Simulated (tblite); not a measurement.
**Property calculation of C4H7B**

System: C4H7B, SMILES BC1=CCC1.
Method: GFN2-xTB, U-SCC (tblite 0.8.0).

The geometry comes from this level: GFN2-xTB.

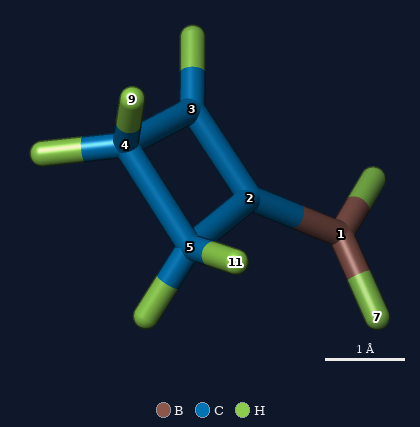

**Figure 1.** The structure (stick view, seen at a tilt; atoms are numbered from 1 in the order of the input). Bond lengths as drawn: B–C 1.53 Å, B–H 1.17 Å, C–C 1.35 to 1.55 Å and C–H 1.08 to 1.09 Å.

**Summary**

| quantity | value |
| --- | --- |
| outcome | converged |
| total energy | −13.298872 hartree |
| basis functions | 27 |
| largest force | 0.008 eV/Å |
| HOMO | −10.83 eV |
| LUMO | −7.49 eV |
| dipole moment | 1.50 D |
| hardware | 1 thread of AMD EPYC (Zen 3), 176 GiB of memory available, shared host |
| peak memory | 0.11 GiB |

**Remarks**

Settings chosen away from the usual ones: damping; max_iter.

**Input (xtb_job.py)**
```python
"""GFN2-xTB spin-state energies"""
import json
import numpy as np
from tblite.interface import Calculator
from tblite.interface import symbols_to_numbers

geometry = """
B     -1.588330     1.227040    -0.617130
C     -0.436040     0.373120    -0.094920
C      0.225060     0.297300     1.082100
C      1.151500    -0.792500     0.651790
C      0.414100    -0.730620    -0.707200
H     -2.071880     2.029880     0.083400
H     -1.985770     1.081070    -1.708120
H      0.137260     0.822570     2.018010
H      2.206710    -0.520470     0.621060
H      1.048690    -1.732250     1.194610
H      1.029940    -0.421270    -1.549540
H     -0.131230    -1.633880    -0.974060
"""
lines = [l.split() for l in geometry.strip().splitlines()]
symbols = [l[0] for l in lines]
numbers = np.array(symbols_to_numbers(symbols))
positions = np.array([l[1:4] for l in lines], float) / 0.529177210903

def run(charge, uhf):
    calculator = Calculator("GFN2-xTB", numbers, positions, charge=charge, uhf=uhf)
    calculator.set("max-iter", 50)
    calculator.set("mixer-damping", 0.1)
    calculator.add("spin-polarization", 1.0)
    return calculator.singlepoint()

states = [[0, 0], [0, 2], [0, 4]]  # charge, unpaired electrons
runs = [run(q, n) for q, n in states]
e = np.array([x.get('energy') for x in runs])
for (q, n), x in zip(states, e):
    print(f"charge {q:+d}, {n} unpaired: E = {x:.8f} Eh, relative {(x - e[0]) * 627.5095:.4f} kcal/mol")
out = {k: np.asarray(runs[0].get(k)).tolist() for k in ("energy", "gradient", "charges", "dipole", "orbital-energies", "orbital-occupations")}
out.update(symbols=symbols, positions=(positions * 0.529177210903).tolist(), state_energies=e.tolist(), state_charges=[x.get("charges").tolist() for x in runs])
json.dump(out, open("results.json", "w"))
```

Launch command:
```bash
python xtb_job.py
```

**Log**
```
------------------------------------------------------------
  cycle        total energy    energy error   density error
------------------------------------------------------------
      1     -13.25449130664  -1.3467817E+01   1.8567730E-01
      2     -13.27050003551  -1.6008729E-02   1.6787817E-01
      3     -13.18179357190   8.8706464E-02   6.2440493E-02
      4     -13.28550796815  -1.0371440E-01   4.1933482E-02
      5     -13.29786173438  -1.2353766E-02   1.8194225E-02
      6     -13.29764136065   2.2037373E-04   1.3189805E-02
      7     -13.29787911788  -2.3775723E-04   9.0127696E-03
      8     -13.29885047285  -9.7135497E-04   2.5497627E-03
      9     -13.29874308126   1.0739158E-04   1.9434922E-03
     10     -13.29885769188  -1.1461062E-04   7.2799985E-04
     11     -13.29887076311  -1.3071231E-05   2.7999416E-04
     12     -13.29887125144  -4.8832741E-07   1.9404789E-04
     13     -13.29887138256  -1.3112000E-07   1.0127055E-04
     14     -13.29887168074  -2.9817951E-07   3.8984252E-05
     15     -13.29887172045  -3.9713091E-08   1.5069515E-05
------------------------------------------------------------

 total:                                   0.008 sec
------------------------------------------------------------
  cycle        total energy    energy error   density error
------------------------------------------------------------
      1     -13.15463412394  -1.3367960E+01   1.7505324E-01
      2     -13.16128120284  -6.6470789E-03   1.6016977E-01
      3     -13.17472712647  -1.3445924E-02   6.8572140E-02
      4     -13.15609471837   1.8632408E-02   6.7949349E-02
      5     -13.15323258455   2.8621338E-03   7.1489666E-02
      6     -13.15855960903  -5.3270245E-03   4.6220512E-02
      7     -13.17669225945  -1.8132650E-02   2.5991462E-02
      8     -13.18013193470  -3.4396753E-03   1.4612888E-02
      9     -13.18028997783  -1.5804313E-04   1.2768077E-02
     10     -13.17887762778   1.4123501E-03   2.0508336E-02
     11     -13.18038197898  -1.5043512E-03   1.3007249E-02
     12     -13.18046904842  -8.7069441E-05   9.8916069E-03
     13     -13.18007094409   3.9810432E-04   8.8632108E-03
     14     -13.18038071842  -3.0977433E-04   4.6693103E-03
     15     -13.18070498478  -3.2426636E-04   2.2603297E-03
     16     -13.18071681637  -1.1831591E-05   9.6776404E-04
     17     -13.18072116614  -4.3497738E-06   4.9291791E-04
     18     -13.18072004950   1.1166462E-06   7.0269314E-04
     19     -13.18071806511   1.9843836E-06   7.9414411E-04
     20     -13.18071823394  -1.6883044E-07   5.6499715E-04
     21     -13.18072058704  -2.3531012E-06   3.2539053E-04
     22     -13.18072160193  -1.0148835E-06   8.5939690E-05
     23     -13.18072167029  -6.8363290E-08   6.8075456E-05
     24     -13.18072171369  -4.3397428E-08   4.5988342E-05
     25     -13.18072173105  -1.7366858E-08   1.0506963E-05
------------------------------------------------------------

 total:                                   0.013 sec
------------------------------------------------------------
  cycle        total energy    energy error   density error
------------------------------------------------------------
      1     -12.89984151745  -1.3113167E+01   2.3524015E-01
      2     -12.91165816450  -1.1816647E-02   1.8315006E-01
      3     -12.92464260504  -1.2984441E-02   1.8596734E-01
      4     -12.90069210678   2.3950498E-02   9.2679861E-02
      5     -12.91816912862  -1.7477022E-02   6.6825539E-02
      6     -12.88835056791   2.9818561E-02   7.7916626E-02
      7     -12.93688392001  -4.8533352E-02   5.1789257E-02
      8     -12.93829087241  -1.4069524E-03   4.9039680E-02
      9     -12.94142004826  -3.1291759E-03   4.5093023E-02
     10     -12.94586791719  -4.4478689E-03   3.8049364E-02
     11     -12.95118336424  -5.3154471E-03   2.5000479E-02
     12     -12.95603457151  -4.8512073E-03   4.7311429E-03
     13     -12.95621793845  -1.8336694E-04   1.6712979E-03
     14     -12.95437316431   1.8447741E-03   1.4581348E-02
     15     -12.95557392160  -1.2007573E-03   8.6602901E-03
     16     -12.95622927268  -6.5535108E-04   8.4688657E-04
     17     -12.95621780030   1.1472383E-05   1.4266717E-03
     18     -12.95620124591   1.6554387E-05   1.9474465E-03
     19     -12.95621234268  -1.1096773E-05   1.5830019E-03
     20     -12.95623392080  -2.1578115E-05   4.4977468E-04
     21     -12.95622956157   4.3592311E-06   8.3916417E-04
     22     -12.95623127290  -1.7113336E-06   7.0831333E-04
     23     -12.95623523436  -3.9614641E-06   1.8654207E-04
     24     -12.95623549846  -2.6409669E-07   4.1228384E-05
     25     -12.95623545847   3.9994724E-08   7.8206732E-05
     26     -12.95623549026  -3.1794100E-08   4.8240999E-05
     27     -12.95623550881  -1.8547848E-08   1.0436880E-05
------------------------------------------------------------

 total:                                   0.014 sec
charge +0, 0 unpaired: E = -13.29887172 Eh, relative 0.0000 kcal/mol
charge +0, 2 unpaired: E = -13.18072173 Eh, relative 74.1402 kcal/mol
charge +0, 4 unpaired: E = -12.95623551 Eh, relative 215.0075 kcal/mol
```

Time and hardware: the tblite run behind this (12 atoms in its input) took 0.2 s on one thread of AMD EPYC 7R43 (Zen 3). The machine was shared with other jobs.
